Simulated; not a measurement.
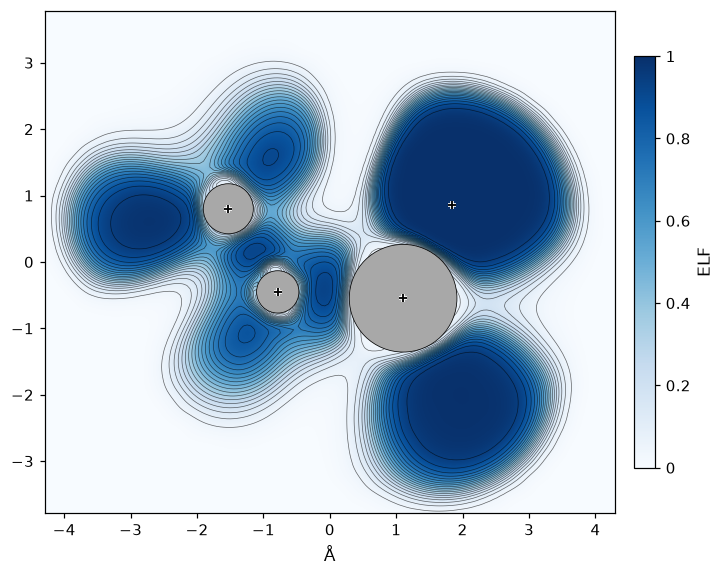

The ELF on a plane through atoms (crosses mark nuclei in the plane; grey discs cover the cores).

These are results of an electronic-structure code, RKS PBE0-D4/def2-TZVPP, not measurements.

Candidates:
A. AlBrH4O2
B. FH3Sn···CH4
C. CH8AlNO

Question: Which system is this?

Answer: Candidate C: CH8AlNO on the plane of atoms Al1, N6 and C7, which holds Al, H, N and C. C–N (1.46 Å): the ELF peaks at about 0.90 between the atoms, as expected for a covalent bond. Al–N (1.89 Å): the ELF peaks at about 0.90 in the valence shell of N, 0.7 Å from its nucleus, and is about 0.75 at the midpoint.

Time and hardware: 3 timed runs behind this (PBE0-D4/def2-TZVPP) needed 3.1 to 5.5 s of wall time each, on 4 threads of Intel Xeon at 2.5 GHz. Shared hosts; development build.
